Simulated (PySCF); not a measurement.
# Run report: C₃H₇FSi, NMR shielding calculation

C₃H₇FSi, SMILES C[C@@H]1[SiH2][C@H]1F, computed with GIAO PBE0/pcSseg-1 NMR shielding, non-relativistic, gas phase (PySCF 2.14.0).

The geometry comes from this level: PBE0-D3(BJ)/def2-SVP. Figures and captions count atoms from 1; the log counts them from 0 in places.

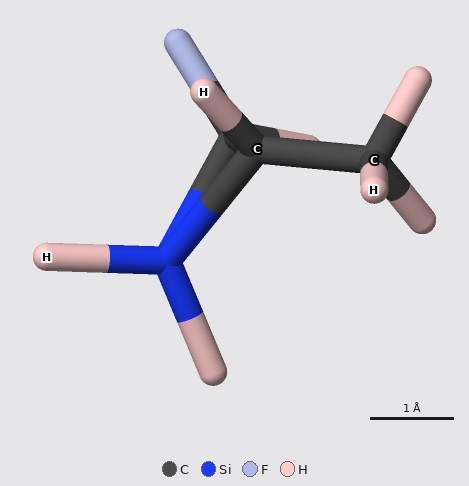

Fig. 1: The structure (stick view, seen at a tilt). Bond lengths as drawn: C–C 1.51 to 1.52 Å, C–F 1.36 Å, C–H 1.10 Å, C–Si 1.88 Å and H–Si 1.48 to 1.49 Å.

The input
```
{"job": {"kind": "nmr", "xc": "PBE0", "basis": "pcSseg-1"}, "charge": 0, "multiplicity": 1}
C      1.393646    -0.767982    -0.016268
C      0.168479    -0.039538     0.481070
Si    -1.603318    -0.212447    -0.126659
C     -0.352514     1.182827    -0.253902
F     -0.450721     2.342210     0.457676
H      1.344234    -0.946458    -1.101846
H      1.498613    -1.749199     0.470279
H      2.311170    -0.188818     0.182559
H      0.157784     0.142511     1.566351
H     -1.913475    -0.999830    -1.347844
H     -2.671557    -0.139733     0.898835
H      0.108897     1.358213    -1.237394
```

The first line tells a small driver script what to run in PySCF; the rest is the geometry in Å.

Output
```
coarse grid: 10312 points
cycle   1  E = -507.3275886684  dE =  4.428e-01  |g| = 4.856e-01  |ddm| = 3.018e+00
cycle   2  E = -507.2910972044  dE =  3.649e-02  |g| = 6.658e-01  |ddm| = 9.804e-01
cycle   3  E = -507.3761965578  dE = -8.510e-02  |g| = 3.807e-02  |ddm| = 6.061e-01
cycle   4  E = -507.3764247305  dE = -2.282e-04  |g| = 1.642e-02  |ddm| = 4.349e-02
cycle   5  E = -507.3764839201  dE = -5.919e-05  |g| = 5.206e-03  |ddm| = 2.000e-02
cycle   6  E = -507.3764901668  dE = -6.247e-06  |g| = 1.109e-03  |ddm| = 5.068e-03
final grid: 94760 points
cycle   7  E = -507.4127613916  dE = -2.430e-05  |g| = 6.658e-03  |ddm| = 1.906e-02
cycle   8  E = -507.4127492856  dE =  1.211e-05  |g| = 9.834e-03  |ddm| = 1.387e-02
cycle   9  E = -507.4127720309  dE = -2.275e-05  |g| = 6.809e-04  |ddm| = 8.630e-03
cycle  10  E = -507.4127721210  dE = -9.010e-08  |g| = 2.230e-04  |ddm| = 6.618e-04
cycle  11  E = -507.4127721315  dE = -1.055e-08  |g| = 4.083e-05  |ddm| = 1.736e-04
cycle  12  E = -507.4127721318  dE = -3.437e-10  |g| = 1.784e-05  |ddm| = 5.280e-05
```

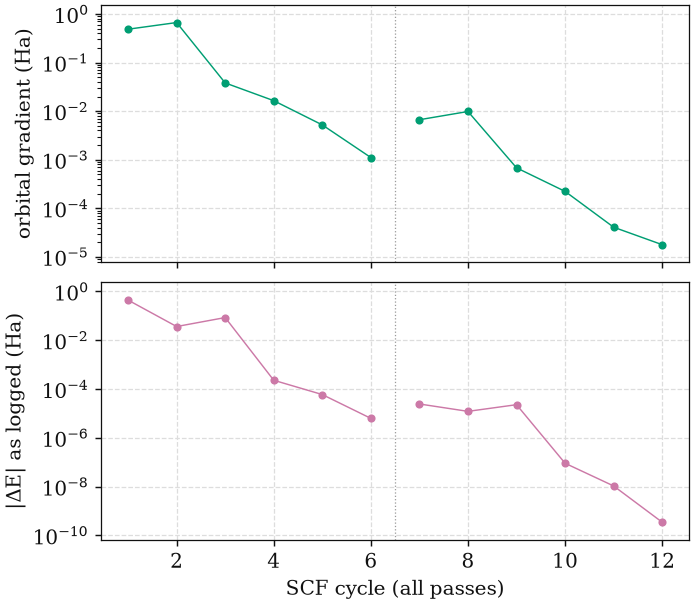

Fig. 2: Convergence of the self-consistent field: orbital gradient and size of the energy change against the SCF cycle. The dotted line marks the change from a coarse to the final integration grid. The first 6 cycles use a coarse grid, the final grid takes over at cycle 7, and the field converges after 12 cycles in all.

```
converged SCF energy = -507.4127721318

GIAO shielding tensors (ppm)
atom      isotropic    diamagn.    paramagn.     s11        s22        s33       span
  0 C      167.931     244.142     -76.211    153.774    162.823    187.196     33.422
  1 C      170.966     254.588     -83.622    143.733    166.151    203.014     59.281
  2 Si     475.128     881.107    -405.979    378.313    409.105    637.965    259.651
  3 C      103.938     248.373    -144.435     46.404     78.148    187.262    140.859
  4 F      419.411     471.257     -51.846    367.953    414.089    476.190    108.237
  5 H       30.771      29.602       1.169     26.232     28.912     37.168     10.936
  6 H       29.714      28.300       1.413     24.670     27.356     37.116     12.446
  7 H       29.339      28.413       0.926     24.390     27.061     36.566     12.176
  8 H       30.106      31.239      -1.133     24.985     28.574     36.759     11.774
  9 H       28.628      29.315      -0.687     23.991     26.215     35.678     11.687
 10 H       28.106      29.206      -1.100     23.370     26.155     34.792     11.422
 11 H       26.741      30.335      -3.593     22.935     27.610     29.679      6.745
```

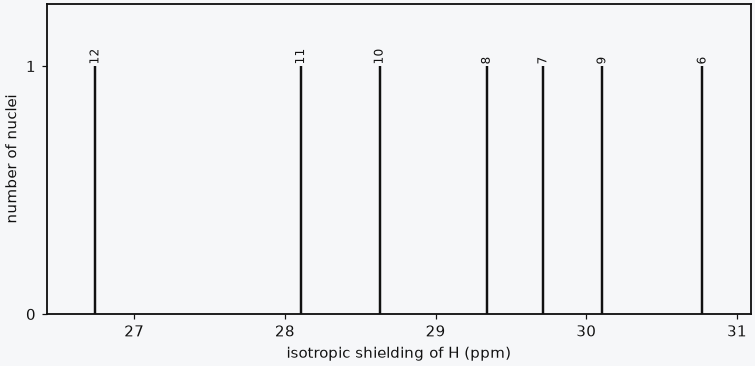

Fig. 3: Isotropic shieldings of the hydrogen nuclei in this fixed geometry, labelled by atom number; shielding grows to the right, so chemical shift grows to the left. The least shielded is H12 (26.7 ppm), the most shielded H6 (30.8 ppm).

Key numbers

| quantity | value |
| --- | --- |
| outcome | converged |
| total energy | −507.412772 hartree |
| HOMO | −6.87 eV |
| LUMO | 0.17 eV |
| dipole moment | 1.83 D |
| isotropic shielding, C | 103.9 to 171.0 ppm |
| isotropic shielding, Si | 475.1 ppm |
| isotropic shielding, F | 419.4 ppm |
| isotropic shielding, H | 26.7 to 30.8 ppm |
| hardware | 1 CPU thread, shared host |
| wall time | 9.4 s |
| peak memory | 0.67 GiB |
